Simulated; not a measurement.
## Electronic structure of GaH6N in real space

```xyz
8

Ga    0.0252   -0.0062    0.1467
H     0.1824    0.8068    1.4900
H     1.2849   -0.1237   -0.7965
H    -1.4039   -0.0602   -0.5204
N     0.0649   -1.9974    0.9755
H    -0.0628   -2.6943    0.2521
H     0.9495   -2.1829    1.4321
H    -0.6709   -2.1202    1.6601
```

Computed with an electronic-structure code, RKS BHLYP-D4/def2-SVP.

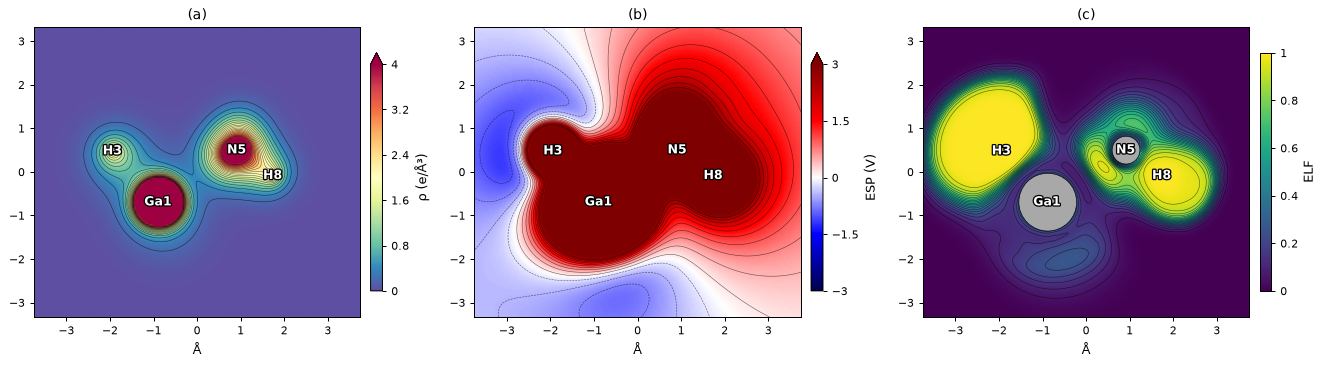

Figure 1. (a) total electron density; (b) electrostatic potential; (c) electron localisation function on the plane of atoms Ga1, N5 and H8. Grey discs cover the atomic cores in the ELF map.

### What does the map show?

Atoms in the plane: Ga, H and N. Ga–N (2.16 Å): ρ at the midpoint is about 0.43 e/Å³; the ELF peaks at about 0.95 in the valence shell of N, 0.7 Å from its nucleus, and is about 0.30 at the midpoint. N–H (1.01 Å): the density is about 2.9 e/Å³ at the midpoint; the ELF climbs to about 1 towards the hydrogen, as it does in any bond to H (an ordinary covalent bond to hydrogen). Ga–H (1.58 Å): the density is about 0.93 e/Å³ at the midpoint; the ELF climbs to about 1 towards the hydrogen. In this plane, outside the dense part of the molecule, the potential is most negative (−1.2 V) near H3.

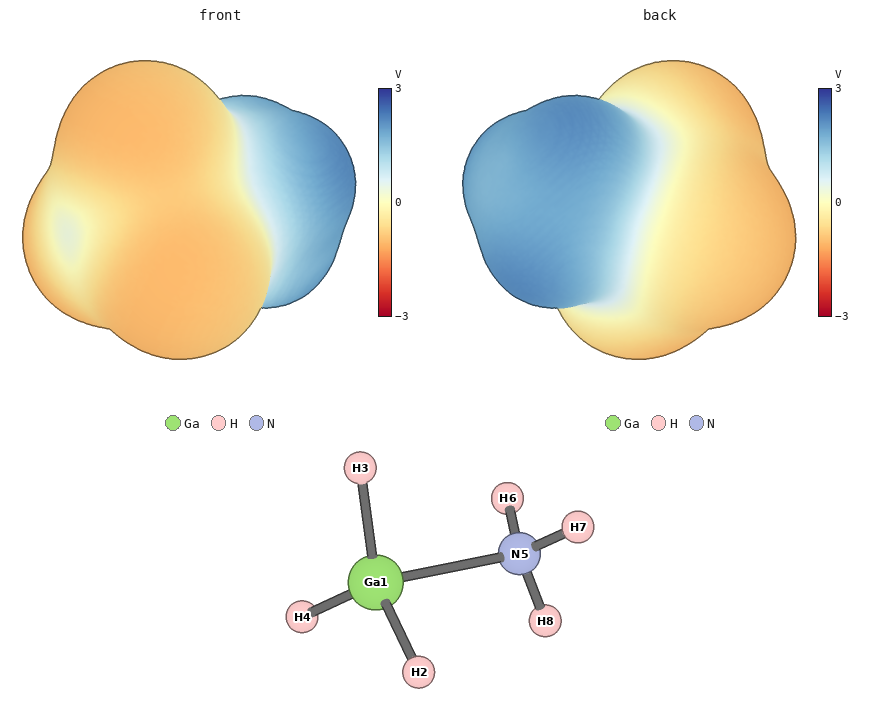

Figure 2. The electrostatic potential painted on the density surface at 0.001 e/bohr³, seen from the front and from behind; the colour scale runs from red (negative) to blue (positive). The bare structure is drawn below in the same view.

### Which sites attract a positive test charge, and which a negative one?

A positive charge is drawn to the negative regions and a negative charge to the positive ones. The most negative region (about −1.1 V, or −25 kcal/mol for a unit charge) lies over H2, H3 and H4, the most positive (about +2.1 V, or +48 kcal/mol for a unit charge) over H6, H7 and H8.

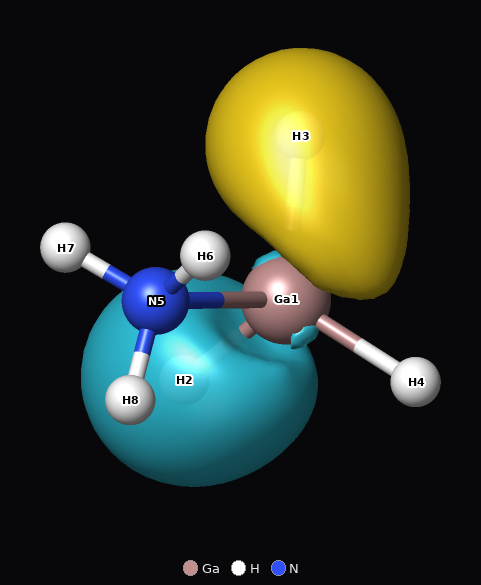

Figure 3. The HOMO at ±0.15 Å⁻³ᐟ² (yellow and cyan are the two phases), seen at an oblique angle.

### What is the character of this orbital?

Its weight (Hirshfeld) is mainly on Ga1 (about 40 %), H2 (about 35 %) and H3 (about 25 %). It is one of a degenerate set, so its orientation is arbitrary. Its energy is −8.59 eV.

The BHLYP-D4/def2-SVP relaxation behind this (8 atoms in its input) took 65 s of wall time on one thread of Arm Neoverse V1, with a peak memory of 0.14 GiB. Launch command: `dft run input.yaml --threads 1 --pin off --max-ram 2048MiB --backend cpu --events-out ev --progress --plain --runs-dir out`. The host was shared with other jobs. The program was a development build.
